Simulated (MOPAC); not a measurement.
# CH5FSSi (SMILES CS[SiH2]F): a chain of runs, part 3 of 3

MOPAC 23.2.5.

## 4. A calculation of the kind “saddle” at PM7 (run 3)

run.mop

```
PM7 XYZ SADDLE BAR=0.03 AUX(PRECISION=6) THREADS=1
saddle of CH5FSSi

C     -0.783145     1.257617    -0.793765
S     -0.200860     0.836818     0.891857
Si     0.559899    -1.138381     0.837420
F      1.865248    -1.224545    -0.038721
H      0.019412     1.258587    -1.542126
H     -1.177923     2.283658    -0.740728
H     -1.595093     0.614861    -1.151204
H     -0.407220    -2.104376     0.309591
H      0.864772    -1.493916     2.226672

C     -0.825914     1.263731    -0.700599
S     -0.392777     0.738343     0.736685
Si     0.563621    -1.208720     0.881644
F      1.946179    -1.188800     0.129534
H     -0.213191     1.717080    -1.452097
H      0.640696     1.525849     1.103155
H     -1.843385     1.187063    -1.040560
H     -0.343547    -2.188633     0.292391
H      0.771943    -1.464048     2.304554
```

The run is started by

```console
$ mopac run.mop
```

run.out (excerpt; [...] marks lines left out):

```text
MOPAC v23.2.5
PM7 CALCULATION RESULTS
[...]
           Empirical Formula: C H5 S Si F  =     9 atoms
      MOLECULAR POINT GROUP   :   C1
[...]
 GRADIENT NORM       0.084983
[...]
 GRADIENT NORM       5.220878
[...]
 GRADIENT NORM      24.125829
[...]
     SCF FIELD WAS ACHIEVED
[...]
          FINAL HEAT OF FORMATION =        -44.33765 KCAL/MOL =    -185.50872 KJ/MOL
          COSMO AREA              =        125.33 SQUARE ANGSTROMS
          COSMO VOLUME            =        116.20 CUBIC ANGSTROMS
          GRADIENT NORM           =          9.19545          =       3.06515 PER ATOM
          IONIZATION POTENTIAL    =          8.346356 EV
          HOMO LUMO ENERGIES (EV) =         -8.346 -0.559
          NO. OF FILLED LEVELS    =         13
          MOLECULAR WEIGHT        =         96.1944         POINT GROUP:  C1
[...]
 DIPOLE           X         Y         Z       TOTAL
 POINT-CHG.    -1.075     0.433     2.732     2.968
 HYBRID         0.897     0.065    -1.736     1.955
 SUM           -0.178     0.498     0.996     1.128
[...]
 * JOB ENDED NORMALLY *
[...]
```

It took 2.2 s on 1 thread of Arm Neoverse N1, shared host.

## 5. Base: a saddle-point search at PM7 (run 4)

job.mop

```
PM7 GNORM=0.1 TS CYCLES=150 AUX(PRECISION=9) THREADS=1
CH5FSSi ts

C     -0.727497 1     1.336473 1    -0.581887 1
S     -0.424777 1     0.600611 1     0.887156 1
Si     0.570854 1    -1.306638 1     0.907397 1
F      1.944286 1    -1.164361 1     0.144272 1
H     -0.035505 1     1.432019 1    -1.392211 1
H      0.255292 1     1.886756 1     0.639806 1
H     -1.715752 1     1.629074 1    -0.853508 1
H     -0.254742 1    -2.322069 1     0.257364 1
H      0.808250 1    -1.662706 1     2.304797 1
```

The run is started by

```console
$ mopac job.mop
```

job.out (excerpt; [...] marks lines left out):

```text
MOPAC v23.2.5
PM7 CALCULATION RESULTS
[...]
 *  GNORM      - EXIT WHEN GRADIENT NORM DROPS BELOW 0.100
[...]
           Empirical Formula: C H5 S Si F  =     9 atoms
      MOLECULAR POINT GROUP   :   C1
[...]
 CYCLE:     1 TIME:   0.133 TIME LEFT:  2.00D  GRAD.:    23.020 HEAT: -44.27130
[...]
 CYCLE:    20 TIME:   0.000 TIME LEFT:  2.00D  GRAD.:     0.050 HEAT: -44.67137
[...]
     SCF FIELD WAS ACHIEVED
[...]
          FINAL HEAT OF FORMATION =        -44.67137 KCAL/MOL =    -186.90500 KJ/MOL
          COSMO AREA              =        125.68 SQUARE ANGSTROMS
          COSMO VOLUME            =        115.76 CUBIC ANGSTROMS
          GRADIENT NORM           =          0.05036          =       0.01679 PER ATOM
          IONIZATION POTENTIAL    =          8.535038 EV
          HOMO LUMO ENERGIES (EV) =         -8.535 -0.607
          NO. OF FILLED LEVELS    =         13
          MOLECULAR WEIGHT        =         96.1944         POINT GROUP:  C1
[...]
 DIPOLE           X         Y         Z       TOTAL
 POINT-CHG.    -1.583     1.025     2.285     2.962
 HYBRID         0.993     0.067    -1.703     1.973
 SUM           -0.590     1.092     0.581     1.371
[...]
 * JOB ENDED NORMALLY *
[...]
```

Wall time 0.34 s (1 thread of Arm Neoverse N1, shared host).

Step by step:

```tsv
step	energy from the first frame kept (eV)	largest force (eV/Å)
0	0.0000	0.6471
1	0.0023	0.1534
2	-0.0106	0.1389
3	-0.0130	0.1957
4	-0.0168	0.0997
5	-0.0169	0.0718
6	-0.0171	0.0538
7	-0.0172	0.0337
8	-0.0172	0.0466
9	-0.0173	0.0390
10	-0.0172	0.0219
11	-0.0172	0.0505
12	-0.0171	0.0210
13	-0.0168	0.1048
14	-0.0173	0.0047
15	-0.0173	0.0163
16	-0.0173	0.0171
17	-0.0173	0.0041
18	-0.0173	0.0038
19	-0.0173	0.0013
```

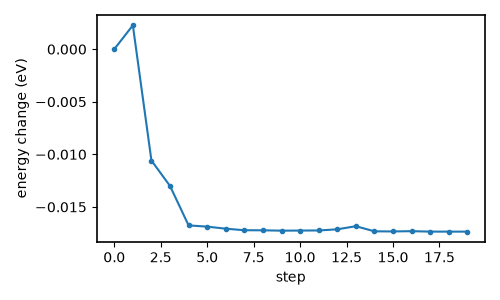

Energy along the run.

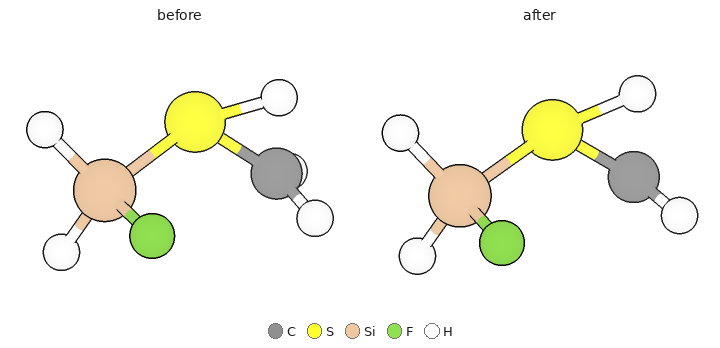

Before and after, at one scale.

After the run. Bond lengths: C1–S2 1.676 Å, S2–Si3 2.131 Å, Si3–F4 1.575 Å, C1–H5 1.073 Å, S2–H6 1.489 Å, C1–H7 1.073 Å, Si3–H8 1.462 Å, Si3–H9 1.463 Å. Some angles: C1–S2–Si3 123.4°, S2–Si3–F4 110.3°, C1–S2–H6 62.3°, Si3–S2–H6 137.9°, S2–C1–H5 125.2°, S2–C1–H7 121.2°, S2–Si3–H8 109.4°, S2–Si3–H9 106.8°, F4–Si3–H8 109.8°, F4–Si3–H9 110.1°.

## 6. Base: vibrational wavenumbers at PM7 (run 5)

ch5fssi.mop

```
FORCE THERMO PM7 AUX(PRECISION=6) THREADS=1


C     -0.767853 1     1.381798 1    -0.579656 1
S     -0.360451 1     0.600518 1     0.846147 1
Si     0.581460 1    -1.309534 1     0.909157 1
F      1.972805 1    -1.257514 1     0.172626 1
H     -0.082980 1     1.629205 1    -1.367379 1
H      0.041399 1     2.026616 1     0.698111 1
H     -1.792989 1     1.509724 1    -0.870922 1
H     -0.283302 1    -2.297920 1     0.266536 1
H      0.772130 1    -1.640770 1     2.321094 1
```

The run is started by

```console
$ mopac ch5fssi.mop
```

ch5fssi.out (excerpt; [...] marks lines left out):

```text
MOPAC v23.2.5
PM7 CALCULATION RESULTS
[...]
           Empirical Formula: C H5 S Si F  =     9 atoms
      MOLECULAR POINT GROUP   :   C1
[...]
 DIPOLE           X         Y         Z       TOTAL
 POINT-CHG.     1.081    -2.571    -0.999     2.962
 HYBRID        -1.239     1.210     0.945     1.973
 SUM           -0.158    -1.361    -0.055     1.371
          GRADIENT NORM =   0.06375
[...]
           FORCE CONSTANT IN CARTESIAN COORDINATES (Millidynes/A)
    ATOM   CHEMICAL       X               Y               Z
   NUMBER   SYMBOL  FORCE CONSTANT  FORCE CONSTANT  FORCE CONSTANT
      1       C        6.184060        2.433447        4.350510
      2       S        3.876770        2.241768        1.378698
      3      Si        4.412417        4.540596        5.925622
      4       F        0.538924        1.903148        3.833920
      5       H        1.894386        1.042791        2.173886
      6       H       -1.046043        1.215351        1.368007
      7       H        1.673276        0.685746        2.779411
      8       H        0.357989        1.071960        2.203141
      9       H        2.834198        0.504695        0.287434
[...]
 * JOB ENDED NORMALLY *
[...]
```

It took 0.41 s on 1 thread of Arm Neoverse N1, shared host.

## 7. Base: the intrinsic reaction coordinate at PM7 (path step 0.2 angstrom) (run 6)

run.mop

```
PM7 X-PRIORITY=0.2 IRC=1* CYCLES=60 THREADS=1 AUX(PRECISION=6)
CH5FSSi irc

C -0.767853 1 1.381798 1 -0.579656 1
S -0.360451 1 0.600518 1 0.846147 1
Si 0.581460 1 -1.309534 1 0.909157 1
F 1.972805 1 -1.257514 1 0.172626 1
H -0.082980 1 1.629205 1 -1.367379 1
H 0.041399 1 2.026616 1 0.698111 1
H -1.792989 1 1.509724 1 -0.870922 1
H -0.283302 1 -2.297920 1 0.266536 1
H 0.772130 1 -1.640770 1 2.321094 1
```

The run is started by

```console
$ mopac run.mop
```

run.out (excerpt; [...] marks lines left out):

```text
MOPAC v23.2.5
PM7 CALCULATION RESULTS
[...]
          CARTESIAN COORDINATES
    NO.       ATOM           X           Y           Z
     1         C         -0.7679      1.3818     -0.5797
     2         S         -0.3605      0.6005      0.8461
     3        Si          0.5815     -1.3095      0.9092
     4         F          1.9728     -1.2575      0.1726
     5         H         -0.0830      1.6292     -1.3674
     6         H          0.0414      2.0266      0.6981
     7         H         -1.7930      1.5097     -0.8709
     8         H         -0.2833     -2.2979      0.2665
     9         H          0.7721     -1.6408      2.3211
           Empirical Formula: C H5 S Si F  =     9 atoms
      MOLECULAR POINT GROUP   :   C1
[...]
 DIPOLE           X         Y         Z       TOTAL
 POINT-CHG.     1.081    -2.570    -1.000     2.962
 HYBRID        -1.239     1.210     0.945     1.973
 SUM           -0.158    -1.361    -0.054     1.371
          GRADIENT NORM =   0.09951
[...]
     POINT   POTENTIAL  +  ENERGY LOST   =   TOTAL      ERROR    REF%   MOVEMENT
       1     -44.67137      0.00000        -44.67137   0.00000     1   %  0.0000
[...]
 * JOB ENDED NORMALLY *
[...]
```

It took 9 s on 1 thread of Arm Neoverse N1, shared host.

The path in brief:

```tsv
step	energy from the first frame kept (eV)
0	0.0000
2	0.0123
4	0.1215
6	0.4938
8	1.0644
10	1.4052
12	0.9718
14	0.0716
16	-0.6232
18	-1.0125
20	-1.1994
22	-1.2786
24	-1.3233
26	-1.3535
28	-1.3743
30	-1.3878
32	-1.3959
34	-1.4011
36	-1.4041
37	-1.4049
```

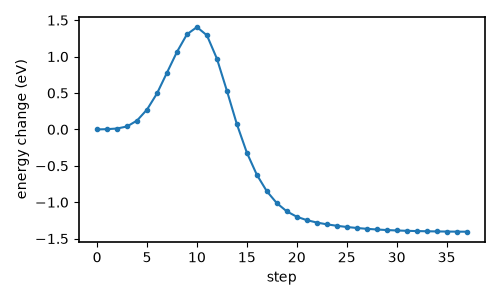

Energy along the run.

## 8. Outcome

What follows sums up all 3 parts.

```
                                quantity                   value
               run 1, PM7: dipole moment                  1.96 D
                 run 1, PM7: HOMO energy                -9.30 eV
                 run 1, PM7: LUMO energy                -0.64 eV
               run 1, PM7: HOMO–LUMO gap                 8.66 eV
           run 1, PM7: heat of formation         -109.5 kcal/mol
              base, run 2: dipole moment                  1.79 D
                base, run 2: HOMO energy                -8.32 eV
                base, run 2: LUMO energy                -0.35 eV
              base, run 2: HOMO–LUMO gap                 7.97 eV
          base, run 2: heat of formation          -77.1 kcal/mol
               run 3, PM7: dipole moment                  1.13 D
                 run 3, PM7: HOMO energy                -8.35 eV
                 run 3, PM7: LUMO energy                -0.56 eV
               run 3, PM7: HOMO–LUMO gap                 7.79 eV
           run 3, PM7: heat of formation          -44.3 kcal/mol
              base, run 4: dipole moment                  1.37 D
                base, run 4: HOMO energy                -8.54 eV
                base, run 4: LUMO energy                -0.61 eV
              base, run 4: HOMO–LUMO gap                 7.93 eV
          base, run 4: heat of formation          -44.7 kcal/mol
          base, run 5: heat of formation          -44.7 kcal/mol
 base, run 5: lowest harmonic wavenumber  1551i cm⁻¹ (imaginary)
base, run 5: highest harmonic wavenumber               2755 cm⁻¹
          base, run 6: heat of formation          -44.7 kcal/mol
```

What this shows: The optimisation (run 1, PM7) took 49 steps and changed the energy by -0.174 eV. The optimisation (base, run 2) took 67 steps and changed the energy by -3.335 eV. 1 mode is imaginary (lowest 1551i cm⁻¹): a first-order saddle point.
